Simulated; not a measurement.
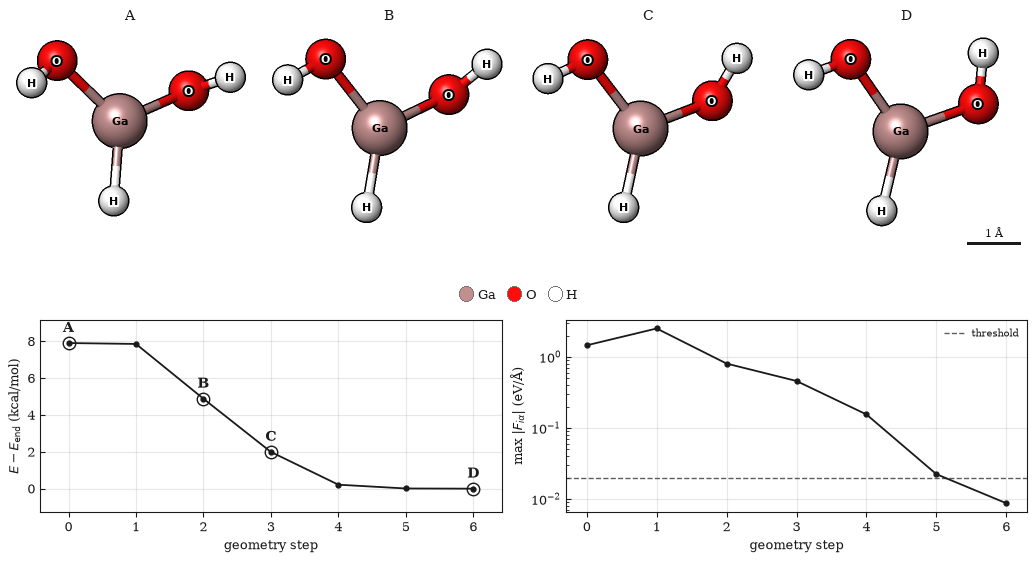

Frames of a relaxation of GaH3O2, marked on the history of the run. The picture is a ball-and-stick view, seen at a tilt.

The run prepares the start of a later molecular dynamics calculation, from a guessed geometry.

All numbers below come from RKS PBE-D4/def2-SVP.

The input:
```yaml
crystal:
  periodic: [false, false, false]
  atoms:
    - { symbol: Ga, position_ang: [0.0, 0.0, 0.0] }
    - { symbol: O, position_ang: [0.0, 0.0, 1.79] }
    - { symbol: H, position_ang: [-0.9095, -0.2814, 2.1271] }
    - { symbol: O, position_ang: [1.5501, 0.0, -0.895] }
    - { symbol: H, position_ang: [1.85, -0.9519, -1.0499] }
    - { symbol: H, position_ang: [-1.3596, 0.0, -0.785] }
basis:
  gaussian: { orbitals: def2-SVP }
hamiltonian:
  xc: pbe
  dispersion: d4
relax:
  f_tol: 0.02
  max_steps: 40
```

Command:
```bash
dft run input.yaml --threads 1 --pin off --max-ram 2048MiB --backend cpu --events-out ev --progress --plain --runs-dir out
```

What happens along the run?

Over 6 geometry steps the energy falls by 7.90 kcal/mol. Largest force component: 1.5 eV/Å at the start, 0.0087 eV/Å at the end. The atom that moves furthest after the best rigid fit is H5 (0.69 Å). Largest moves by element: H 0.69 Å, O 0.47 Å, Ga 0.24 Å. Near-neighbour distances that change, for instance: O2–H3 1.010 → 0.975 Å, O4–H5 1.010 → 0.976 Å, Ga1–O2 1.790 → 1.805 Å, Ga1–H6 1.570 → 1.561 Å. Bond angles that change, for instance: O2–Ga1–O4 120.0° → 112.8°, O2–Ga1–H6 120.0° → 126.8°, Ga1–O2–H3 109.5° → 112.3°. Among other motions, groups turn about Ga1–O4 by about 90°. Cost: 13 s on 1 thread of Arm Neoverse V1 (shared host), peak memory 0.13 GiB. From step 0 to 2: H5 moves most (0.29 Å), energy −3.02 kcal/mol. From step 2 to 3: H5 moves most (0.20 Å), energy −2.89 kcal/mol. From step 3 to 6: H5 moves most (0.27 Å), energy −1.99 kcal/mol.

```json
{"step": "0", "E − E(0), kcal/mol": "0.00", "largest force component, eV/Å": "1.4580"}
{"step": "1", "E − E(0), kcal/mol": "-0.05", "largest force component, eV/Å": "2.5138"}
{"step": "2", "E − E(0), kcal/mol": "-3.02", "largest force component, eV/Å": "0.8060"}
{"step": "3", "E − E(0), kcal/mol": "-5.91", "largest force component, eV/Å": "0.4586"}
{"step": "4", "E − E(0), kcal/mol": "-7.69", "largest force component, eV/Å": "0.1552"}
{"step": "5", "E − E(0), kcal/mol": "-7.89", "largest force component, eV/Å": "0.0224"}
{"step": "6", "E − E(0), kcal/mol": "-7.90", "largest force component, eV/Å": "0.0087"}
```
